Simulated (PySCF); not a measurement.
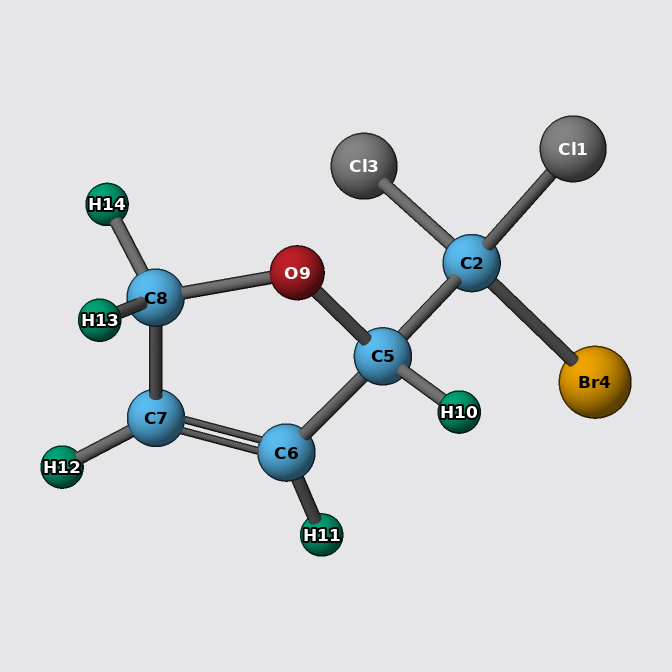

The questions are on isotropic NMR shieldings of the Cl atoms. Computed geometry: PBE0-D3(BJ)/def2-SVP optimisation. No frequency run is at hand to confirm it as a minimum. Properties computed with GIAO PBE0/pcSseg-1 NMR shielding, non-relativistic, IEF-PCM chloroform (PySCF 2.14.0).

Give the isotropic NMR shieldings of the Cl atoms atom by atom.

```tsv
atom	σ (ppm)
Cl1	500.2
Cl3	553.2
```

Timing: the PBE0/pcSseg-1 NMR shielding run behind this (14 atoms in its input) took 1.9 min of wall time on one thread (processor not recorded).
